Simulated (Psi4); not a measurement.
# One shape, several levels: triplet LiI

Aim: a comparison of 6 runs (U-r2SCAN/def2-TZVPPD, U-revPBE/def2-TZVPPD, UBHLYP/def2-TZVPPD, UBLYP/def2-TZVPPD, UCAM-B3LYP/def2-TZVPPD, UM06-L/def2-TZVPPD) of triplet LiI. 

Program for the calculation: Psi4 1.11.

**1. The structure to begin with**

The species is LiI (2 atoms), meant as a triplet with charge 0. SMILES of the parent species: `[Li][I]`. The bond length is the one measured for the parent species. That shape belongs to the parent species and isn't relaxed for this state.

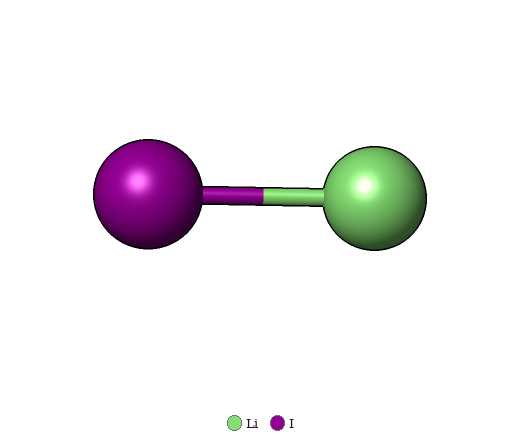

Viewed from a chosen angle; lithium green, iodine purple.

**2. Energy and gradient at U-r2SCAN/def2-TZVPPD (core potential) (run 1)**

File calc.dat:

```
memory 1.6 GB

molecule molecule1 {
  0 3
  Li     0.00000000     0.00000000     0.00000000
  I      0.00000000     0.00000000     4.52008127
  units au
  symmetry c1
  no_reorient
  no_com
}

set globals {
  reference uks
  puream true
  e_convergence 1e-09
  d_convergence 1e-06
  scf_type pk
  dft_radial_points 99
  dft_spherical_points 590
  maxiter 150
  level_shift 0.3
  level_shift_cutoff 1e-09
}

E = gradient('r2scan/def2-TZVPPD')
print_variables()
```

On the command line:

```
$ psi4 -i calc.dat -o calc.out -n 1
```

calc.out:

```text
[...]
  Running in c1 symmetry.
[...]
  Nuclear repulsion =   16.592622017170058
[...]
  Multiplicity = 3
[...]
  Nalpha       = 15
  Nbeta        = 13
[...]
    Number of basis functions: 81
[...]
   @UKS iter   1:  -304.69685784921347   -1.64267e+00   1.24562e-02 DIIS/ADIIS/SHIFT
[...]
   @UKS iter  49:  -305.25887890050490   -7.04233e-10   3.28716e-07 DIIS/SHIFT
[...]
   @S^2 Observed:                2.004566213E+00
[...]
    Orbital Energies [Eh]
    ---------------------
    Alpha Occupied:
       1A     -6.865078     2A     -4.891113     3A     -4.872157
       4A     -4.871101     5A     -1.942389     6A     -1.938314
       7A     -1.937166     8A     -1.935974     9A     -1.920323
      10A     -1.920206    11A     -0.739453    12A     -0.368765
      13A     -0.341611    14A     -0.321162    15A     -0.092269
    Alpha Virtual:
      16A      0.258202    17A      0.264409    18A      0.286830
      19A      0.319541    20A      0.323197    21A      0.326387
      22A      0.344965    23A      0.348080    24A      0.353706
      25A      0.353765    26A      0.359343    27A      0.376775
[...]
  @UKS Final Energy:  -305.25887890050490
   => Energetics <=
    Nuclear Repulsion Energy =             16.5926220171700578
    One-Electron Energy =                -559.1574412831794234
    Two-Electron Energy =                 261.4773297412549482
    DFT Exchange-Correlation Energy =     -24.1713893757504117
    Empirical Dispersion Energy =           0.0000000000000000
    VV10 Nonlocal Energy =                  0.0000000000000000
    Total Energy =                       -305.2588789005048966
[...]
 Multipole Moments:
 ------------------------------------------------------------------------------------
     Multipole            Electronic (a.u.)      Nuclear  (a.u.)        Total (a.u.)
 ------------------------------------------------------------------------------------
 L = 1.  Multiply by 2.5417464519 to convert [e a0] to [Debye]
 Dipole X            :          0.0000233            0.0000000            0.0000233
 Dipole Y            :          0.0006379            0.0000000            0.0006379
 Dipole Z            :       -111.2454596          113.0020318            1.7565722
 Magnitude           :                                                    1.7565723
[...]
  -Total Gradient:
     Atom            X                  Y                   Z
    ------   -----------------  -----------------  -----------------
       1        0.000000566063    -0.000001748277     0.030928921082
       2       -0.000000549226     0.000001615378    -0.031024307780
[...]
```

Wall time 40 s (1 thread of Intel Xeon Platinum 8488C (Sapphire Rapids), shared host); peak memory 0.82 GiB.

**3. Energy and gradient at U-revPBE/def2-TZVPPD (core potential) (run 2)**

File job.inp:

```
memory 1600 mb

molecule molecule1 {
  0 3
  Li
  I 1 2.391924
  symmetry c1
}

set reference uks
set puream true
set e_convergence 1e-09
set d_convergence 1e-08
set scf_type pk
set dft_radial_points 99
set dft_spherical_points 590
set maxiter 100

e_tot, wfn = gradient("revpbe/def2-TZVPPD", return_wfn=True)
oeprop(wfn, "MAYER_INDICES", "LOWDIN_CHARGES", "QUADRUPOLE", title="REVPBE")
```

On the command line:

```
$ psi4 -i job.inp -o job.out -n 1
```

job.out:

```text
[...]
    !!!  WARNING: ECP capability is in beta. Please check occupations closely.  !!!
[...]
  Running in c1 symmetry.
[...]
  Nuclear repulsion =   16.592622006489332
[...]
  Multiplicity = 3
[...]
  Nalpha       = 15
  Nbeta        = 13
[...]
    Number of basis functions: 81
[...]
   @UKS iter   1:  -304.61029761102361   -1.50613e+00   1.26843e-02 ADIIS/DIIS
[...]
   @UKS iter  16:  -305.19228908020523   -2.84217e-13   5.67286e-09 DIIS
[...]
   @S^2 Observed:                2.002664921E+00
[...]
  @UKS Final Energy:  -305.19228908020523
   => Energetics <=
    Nuclear Repulsion Energy =             16.5926220064893322
    One-Electron Energy =                -559.1205758920016251
    Two-Electron Energy =                 261.4282421226999986
    DFT Exchange-Correlation Energy =     -24.0925773173929585
    Empirical Dispersion Energy =           0.0000000000000000
    VV10 Nonlocal Energy =                  0.0000000000000000
    Total Energy =                       -305.1922890802052279
[...]
  -Total Gradient:
     Atom            X                  Y                   Z
    ------   -----------------  -----------------  -----------------
       1       -0.000000000740     0.000000001054     0.031785070827
       2        0.000000000740    -0.000000001051    -0.031785887097
[...]
 Multipole Moments:
 ------------------------------------------------------------------------------------
     Multipole            Electronic (a.u.)      Nuclear  (a.u.)        Total (a.u.)
 ------------------------------------------------------------------------------------
 L = 1.  Multiply by 2.5417464519 to convert [e a0] to [Debye]
 Dipole X            :          0.0000003            0.0000000            0.0000003
 Dipole Y            :          0.0000005            0.0000000            0.0000005
 Dipole Z            :          8.5299195           -6.9297315            1.6001880
 Magnitude           :                                                    1.6001880
 L = 2.  Multiply by 1.3450342976 to convert [e a0^2] to [Debye ang]
 Quadrupole XX       :        -25.0313252            0.0000000          -25.0313252
 Quadrupole XY       :         -0.2891147            0.0000000           -0.2891147
[...]
```

Run time: 12 s. Hardware: 1 thread of Intel Xeon Platinum 8488C (Sapphire Rapids), shared host; peak memory 0.51 GiB.

Runs 3 to 5 aren't shown in full; the table further down has their settings and results.

**4. A single-point energy at UM06-L/def2-TZVPPD (core potential) (run 6)**

File job.json:

```json
{
  "schema_name": "qcschema_input",
  "schema_version": 1,
  "molecule": {
    "schema_name": "qcschema_molecule",
    "schema_version": 2,
    "symbols": ["Li", "I"],
    "geometry": [0.0, 0.0, 0.0, 0.0, 0.0, 4.52008127],
    "molecular_charge": 0,
    "molecular_multiplicity": 3,
    "fix_symmetry": "c1"
  },
  "driver": "energy",
  "model": {
    "method": "m06-l",
    "basis": "def2-TZVPPD"
  },
  "keywords": {
    "reference": "uks",
    "puream": true,
    "e_convergence": 1e-09,
    "d_convergence": 1e-06,
    "scf_type": "pk",
    "dft_radial_points": 99,
    "dft_spherical_points": 590,
    "maxiter": 150,
    "level_shift": 0.3,
    "level_shift_cutoff": 1e-09
  }
}
```

On the command line:

```
$ psi4 --qcschema job.json -n 1 --memory 1600MB
```

stdout:

```text
[...]
    !!!  WARNING: ECP capability is in beta. Please check occupations closely.  !!!
[...]
  Running in c1 symmetry.
[...]
  Nuclear repulsion =   16.592622017170058
[...]
  Multiplicity = 3
[...]
  Nalpha       = 15
  Nbeta        = 13
[...]
    Number of basis functions: 81
[...]
   @UKS iter   1:  -304.75488476559320   -1.57956e+00   1.25998e-02 ADIIS/DIIS/SHIFT
[...]
   @UKS iter  69:  -305.31578011861700   -9.88621e-10   4.45041e-07 DIIS/SHIFT
[...]
   @S^2 Observed:                2.004366338E+00
[...]
    Orbital Energies [Eh]
    ---------------------
    Alpha Occupied:
       1A     -6.835253     2A     -4.877109     3A     -4.858594
       4A     -4.857984     5A     -1.949810     6A     -1.944900
       7A     -1.944242     8A     -1.941868     9A     -1.928893
      10A     -1.928877    11A     -0.722450    12A     -0.351997
      13A     -0.331588    14A     -0.309260    15A     -0.084823
    Alpha Virtual:
      16A      0.269464    17A      0.275515    18A      0.279321
      19A      0.308059    20A      0.314284    21A      0.323980
      22A      0.347023    23A      0.351317    24A      0.359598
      25A      0.361736    26A      0.367932    27A      0.380123
[...]
  @UKS Final Energy:  -305.31578011861700
   => Energetics <=
    Nuclear Repulsion Energy =             16.5926220171700578
    One-Electron Energy =                -558.9715119383547517
    Two-Electron Energy =                 261.3069153419538679
    DFT Exchange-Correlation Energy =     -24.2438055393861376
    Empirical Dispersion Energy =           0.0000000000000000
    VV10 Nonlocal Energy =                  0.0000000000000000
    Total Energy =                       -305.3157801186169991
[...]
 Multipole Moments:
 ------------------------------------------------------------------------------------
     Multipole            Electronic (a.u.)      Nuclear  (a.u.)        Total (a.u.)
 ------------------------------------------------------------------------------------
 L = 1.  Multiply by 2.5417464519 to convert [e a0] to [Debye]
 Dipole X            :          0.0001412            0.0000000            0.0001412
 Dipole Y            :          0.0001313            0.0000000            0.0001313
 Dipole Z            :          9.0002602           -6.9297315            2.0705287
 Magnitude           :                                                    2.0705287
[...]
```

The result, in JSON:

```text
{
 "driver": "energy",
 "model": {
  "method": "m06-l",
  "basis": "def2-TZVPPD"
 },
 "success": true,
 "return_result": -305.315780118617,
 "properties": {
  "calcinfo_nbasis": 81,
  "calcinfo_nmo": 81,
  "calcinfo_nalpha": 15,
  "calcinfo_nbeta": 13,
  "calcinfo_natom": 2,
  "nuclear_repulsion_energy": 16.592622017170058,
  "return_energy": -305.315780118617,
  "scf_one_electron_energy": -558.9715119383548,
  "scf_two_electron_energy": 261.30691534195387,
  "scf_xc_energy": -24.243805539386138,
  "scf_dipole_moment": [0.0001412423124473099, 0.0001312866176037858, 2.0705287144266533],
  "scf_total_energy": -305.315780118617,
  "scf_iterations": 69
 }
}
```

Wall time 46 s (1 thread of Intel Xeon Platinum 8488C (Sapphire Rapids), shared host); peak memory 0.82 GiB.

**5. Overview of the runs**

```tsv
run	level	density convergence threshold	SCF iteration cap	level shift	energy (Eh)	dipole moment (D)	HOMO energy (eV)	⟨S²⟩	wall time
1	U-r2SCAN/def2-TZVPPD (core potential)	1e-06	150	0.3	-305.258879	4.46	-2.51	2.005	40 s
2	U-revPBE/def2-TZVPPD (core potential)	1e-08	100	–	-305.192289	4.07	-2.49	2.003	12 s
3	UBHLYP/def2-TZVPPD (core potential)	1e-08	100	–	-305.105474	4.45	-3.41	2.004	9.9 s
4	UBLYP/def2-TZVPPD (core potential)	1e-06	150	0.3	-305.094323	3.78	-2.31	2.002	15 s
5	UCAM-B3LYP/def2-TZVPPD (core potential)	1e-08	100	–	-305.142845	4.45	-3.81	2.003	26 s
6	UM06-L/def2-TZVPPD (core potential)	1e-06	150	0.3	-305.315780	5.26	-2.31	2.004	46 s
```

**6. Results**

| quantity | value |
| --- | --- |
| run 6: total energy | -305.31578 Eh |
| run 6: dipole moment | 5.26 D |
| run 6: HOMO energy (highest over α and β) | -2.31 eV |
| run 6: ⟨S²⟩ | 2.004 |

The dipole moment runs from 3.78 D (UBLYP/def2-TZVPPD) to 5.26 D (UM06-L/def2-TZVPPD). Totals of different functionals can't be ranked against each other. All runs together took 2.5 min, the longest 46 s.
